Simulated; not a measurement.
**GW calculation, with input and output: KCl**

The run: GW calculation of KCl (Fm-3m, 2 atoms in the cell). Method and program: DFT, PBE, plane waves, PAW, no spin polarisation.

The structure was built on a prototype by a generator. The geometry comes from this level: r2SCAN. It belongs to a series of runs on one base structure; here: G0W0 settings. Figures and captions count atoms from 1; the log counts them from 0 in places.

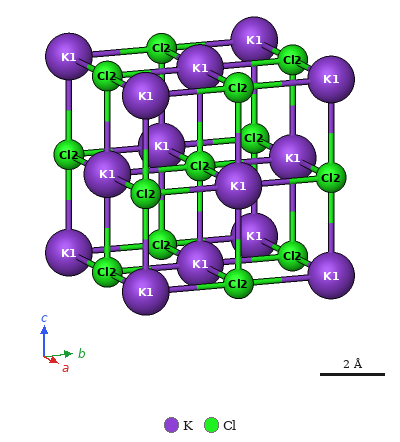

Fig. 1: The input geometry (ball-and-stick view of the cell 4 times as large as that of the calculation, set on its symmetry axes, seen slightly off an axis; atoms are numbered from 1 in the order of the input).

### Input file
```yaml
crystal:
  lattice:
    - [0.0, 3.1448483221, 3.1448483221]
    - [3.1448483221, 0.0, 3.1448483221]
    - [3.1448483221, 3.1448483221, 0.0]
  atoms:
    - { symbol: K, position: [0.0, 0.0, 0.0] }
    - { symbol: Cl, position: [0.5, 0.5, 0.5] }
kpoints:
  mp_grid: { grid: [4, 4, 4] }
hamiltonian:
  xc: pbe
scf:
  occupations: { method: fixed }
gw:
  n_empty_bands: 40
  ecut_chi: 60
  qp_bands: [v1, c1]
  qp_kpoints: band_edges
  screening: { model: contour_deformation }
  q_mesh: [2, 2, 2]
```

Run on 4 threads of Arm Neoverse N1, 16 GiB of memory available, shared host.

Run as:
```bash
dft run input.yaml --threads 4 --pin off --max-ram 3686MiB --backend cpu --events-out ev --progress --plain --runs-dir out
```

### What the program printed
```
Engine: dft, aarch64-unknown-linux-gnu
Pseudopotentials: kind: paw
Pseudopotential: K, paw, valence charge 9, recommended cutoff 420 eV (normal), K.paw
Pseudopotential: Cl, paw, valence charge 7, recommended cutoff 420 eV (normal), Cl.paw
Functional definition: PBE
  parameter kappa = 0.804
  parameter beta = 0.06672455060314922
  exchange = pbe_x(kappa = kappa, mu = beta*pi^2/3)
  correlation = pbe_c(beta = beta)
Crystal: 2 atoms, lattice volume = 62.206 Å³
Basis set: ecut = 420 eV, 1243 PW (Γ)
Bands: 12, of which v1, the nominal top of the filled ones, is band 8 counted from 1 (7 counted from 0)
Symmetry: 48 space group operations
Space group: Fm-3m (ITA 225), of the structure as read, at distance tolerance 4.0e-5 Å
k-points: 8 of 64
Non-local potential: K, projectors of the file, l = 0: 3, l = 1: 2, l = 2: 2
Non-local potential: Cl, projectors of the file, l = 0: 2, l = 1: 2, l = 2: 2
PAW form: soft (Blöchl's): semilocal exchange-correlation on the pseudo side does not see the compensation charge
PAW one-centre angular grid: K, 110 points (default); XC on 64 Gauss nodes
PAW one-centre angular grid: Cl, 110 points (default); XC on 64 Gauss nodes
Initial density: superposition of atomic densities (neutral atoms: chi_scale 0, normalization atom), corrected by the library's trained network
Initial wavefunctions: pseudopotential atomic-orbital guess
Functional: x = pbe(κ = 0.804, μ = 0.2195149727645171), c = pbe(β = 0.06672455060314922)
SCF iter   1: F=—  HF=-2621.219586 eV  |F-HF|=—  |Δ(HF+E_count)|=         —  Δρ=1.94e-4  dr2=1.24e-5  ethr=1.77e-3  ⟨swp⟩=4.4  Hψ=520  notcnv=0  defer=12
preconditioner: auto → none  [insulator: Δε(μ)=5.187 eV  Ē_g=15.285 eV  n_scr=14 (ndim 8)  ℏωp=17.6 eV  f_vac=0.079  ε∞_Penn≈2.3]
SCF iter   2: F=—  HF=-2621.219419 eV  |F-HF|=—  |Δ(HF+E_count)|=   1.66e-4  Δρ=2.29e-4  dr2=4.82e-5  ethr=7.75e-8  ⟨swp⟩=3.4  Hψ=296  notcnv=0  defer=15
SCF iter   3: F=—  HF=-2621.219408 eV  |F-HF|=—  |Δ(HF+E_count)|=   1.11e-5  Δρ=1.08e-4  dr2=9.38e-6  ethr=7.75e-8  ⟨swp⟩=2.0  Hψ=152  notcnv=0  defer=15
SCF iter   4: F=—  HF=-2621.219409 eV  |F-HF|=—  |Δ(HF+E_count)|=   1.12e-6  Δρ=4.39e-5  dr2=1.62e-6  ethr=5.86e-8  ⟨swp⟩=2.0  Hψ=152  notcnv=0  defer=16
SCF iter   5: F=—  HF=-2621.219409 eV  |F-HF|=—  |Δ(HF+E_count)|=   4.28e-7  Δρ=1.63e-5  dr2=2.21e-7  ethr=1.01e-8  ⟨swp⟩=2.0  Hψ=117  notcnv=0  defer=16
SCF iter   6: F=-2621.219409 eV  HF=-2621.219409 eV  |F-HF|=1.06e-8  |Δ(HF+E_count)|=   6.91e-8  Δρ=4.01e-6  dr2=1.31e-8  ethr=6.25e-10  ⟨swp⟩=6.5  Hψ=400  notcnv=0
SCF 1 converged in 6 iterations: F = -2621.219409 eV  dr2 = 1.31e-8
  greatest PAW one-centre occupation: 0.987 electrons in one spin orbital (limit 2), on the K atom at site 0 (counted from 0), in its partial waves of l = 0
NSCF: frozen V_eff on 8 k-points
G₀W₀ screening: q 1/3
G₀W₀ screening: q 2/3
G₀W₀ screening: q 3/3
G₀W₀ self-energy: k 1/8
G₀W₀ self-energy: k 2/8
G₀W₀ self-energy: k 3/8
G₀W₀ self-energy: k 4/8
G₀W₀ self-energy: k 5/8
G₀W₀ self-energy: k 6/8
G₀W₀ self-energy: k 7/8
G₀W₀ self-energy: k 8/8
NSCF: frozen V_eff on 1 k-points
SCF converged after 6 iterations
Free energy (F): -2621.219409 eV
Harris-Foulkes:  -2621.219409 eV  (|F-HF|=1.06e-8)
Internal energy: -2621.219409 eV  (E = F + TS)
E sigma→0 (E₀):  -2621.219409 eV
Fermi energy:    0.864106 eV
--- Per-component energies (eV) ---
  E_band       = -131.352101
  E_kinetic    = 416.314187
  E_local      = -834.575942  (includes V_loc(G=0)·N_el)
  E_nonlocal   = 41.060290
  E_hartree    = 279.887690
  E_xc         = -243.268786
  E_vxc        = -288.151194  (∫ρ·V_xc dr)
  E_paw        = -1441.183637  (= ΣΔE_a)
  E_vpaw       = -25.773625  (= ΣTr[D̂ρ^β])
  E_aug_tail   = 0.000085  (compensation charges beyond the density's cutoff)
  E_ewald      = -839.453297
  E_smearing   = -0.000000  (= −TS)
  E_closure    = -0.000000  (closes the sum)
  Σ components = -2621.219409   (vs F -2621.219409, Δ=0.00e0)
--- Band table (eV; the first three rows and the last of 8) ---
  k-point 0: bands = ["-26.3244", "-11.2546", "-9.7856", "-9.7856", "-9.7856", "0.8641", "0.8641", "0.8641", "6.0583", "9.2279", "9.2279", "9.2279"]
  k-point 1: bands = ["-26.3191", "-11.3539", "-9.7903", "-9.7903", "-9.6593", "0.2766", "0.6951", "0.6951", "7.3159", "9.0216", "9.9744", "9.9744"]
  k-point 2: bands = ["-26.3137", "-11.4407", "-9.7949", "-9.7949", "-9.5447", "-0.1911", "0.5376", "0.5376", "8.4495", "9.4726", "11.3670", "11.3670"]
  k-point 7: bands = ["-26.3105", "-11.2510", "-9.8848", "-9.8848", "-9.6963", "0.3762", "0.3913", "0.3913", "8.8944", "8.8944", "10.3090", "10.7236"]
--- G₀W₀: contour deformation, 5 samples at zero and on the imaginary axis and 2 off it, 8 q-points, 40 empty bands' worth ---
  eigenvalues of the whole cell's RPA ε∞ on this k-mesh (on a slab, of 1 + 4πα/V) = 2.1750, 2.1750, 2.1750; static W/v taken at q = 0 is 0.459779
  bands read: the sum over 48 bands ends inside a degenerate multiplet in 2 slots, whose members it reads at an even weight; the widest, k=2: bands 48 to 49 (counted from 1) at 1/2 each
  gw.qp_kpoints: band_edges: 8 of 8 stored k-points solved, in 1 pass; an edge of the gap read off the rows below is read off those points alone
    ik  band        ε_KS         Σx   Σc(E_QP)       V_xc       Z   E_QP_lin       E_QP  E_QP is
     0     8      0.8641   -21.0591     3.0362   -16.3656  0.8053    -0.8277    -0.7932  root
     0     9      6.0583    -3.9890    -2.9939    -7.9318  0.8645     7.0148     7.0072  root
     1     8      0.6951   -20.6853     3.0001   -16.0113  0.8053    -1.0145    -0.9788  root
     1     9      7.3159    -4.7516    -2.9643    -8.7622  0.8596     8.3718     8.3622  root
     2     8      0.5376   -20.4296     3.0179   -15.7063  0.8047    -1.2057    -1.1678  root
     2     9      8.4495    -3.6314    -2.9408    -7.6060  0.8612     9.4932     9.4833  root
     3     8      0.7346   -20.8063     2.9926   -16.1423  0.8057    -0.9720    -0.9368  root
     3     9      7.5151    -4.7248    -3.0119    -8.8655  0.8593     8.6551     8.6438  root
     4     8      0.5890   -20.5624     2.9952   -15.8715  0.8053    -1.1437    -1.1067  root
     4     9      8.2514    -3.7279    -2.9372    -8.0580  0.8615     9.6625     9.6444  root
     5     8      0.5511   -20.4319     2.9906   -15.7493  0.8049    -1.1778    -1.1408  root
     5     9      8.4987    -4.8746    -3.0074    -9.0991  0.8558     9.7299     9.7159  root
     6     8      0.6409   -20.7611     3.0207   -16.0377  0.8055    -1.0990    -1.0618  root
     6     9      7.3893    -3.2150    -2.8781    -7.4492  0.8654     8.7618     8.7454  root
     7     8      0.3913   -20.2292     2.9572   -15.5291  0.8065    -1.3911    -1.3516  root
     7     9      8.8944    -4.2376    -2.9827    -8.7052  0.8572    10.4012    10.3793  root
```

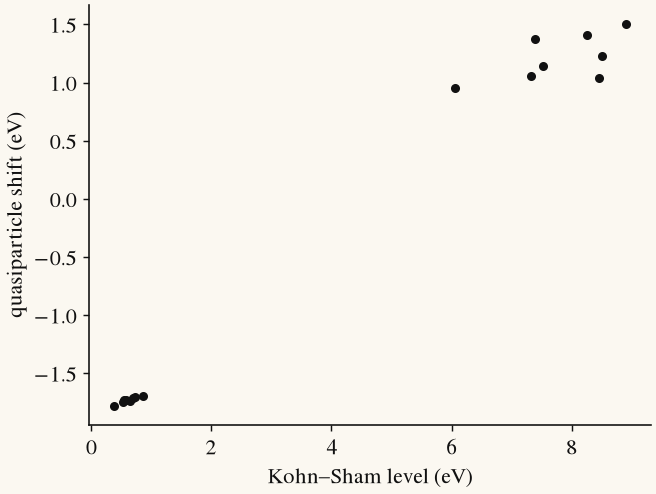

Fig. 2: Quasiparticle corrections (linearised) against the Kohn–Sham levels, for the bands and k-points computed. On this mesh the gap goes from 5.19 to 7.80 eV.

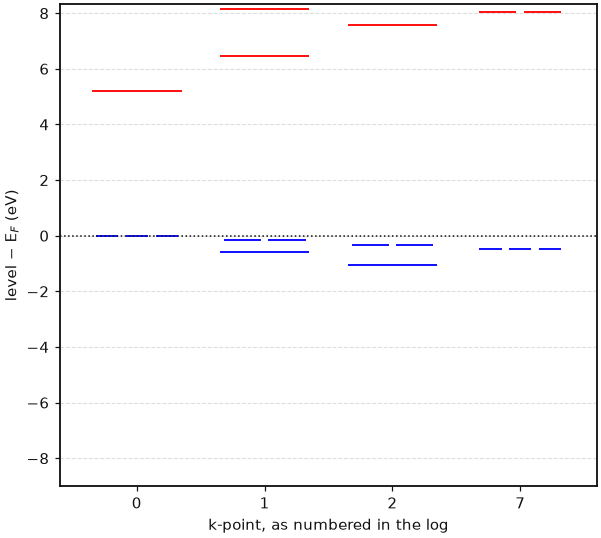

Fig. 3: Kohn–Sham levels near the Fermi level (dotted) at the few k-points that the log prints; levels within 0.02 eV of each other stand side by side. Among these points the highest filled and lowest empty levels are 5.19 eV apart, which is the gap on the mesh.

### Summary

| quantity | value |
| --- | --- |
| outcome | converged |
| space group (tolerance 0.01 Å) | Fm-3m (225) |
| electrons treated | 16 |
| free energy | −2621.2194 eV |
| Fermi energy | 0.864 eV |
| gap on the k-point mesh | 5.19 eV |
| quasiparticle gap on the mesh | 7.80 eV |
| wall time | 1.3 s (CPU time 4 s) |
| peak memory | 0.28 GiB |

Settings chosen away from the usual ones: G0W0 settings. The GW levels are not extrapolated in basis or mesh.
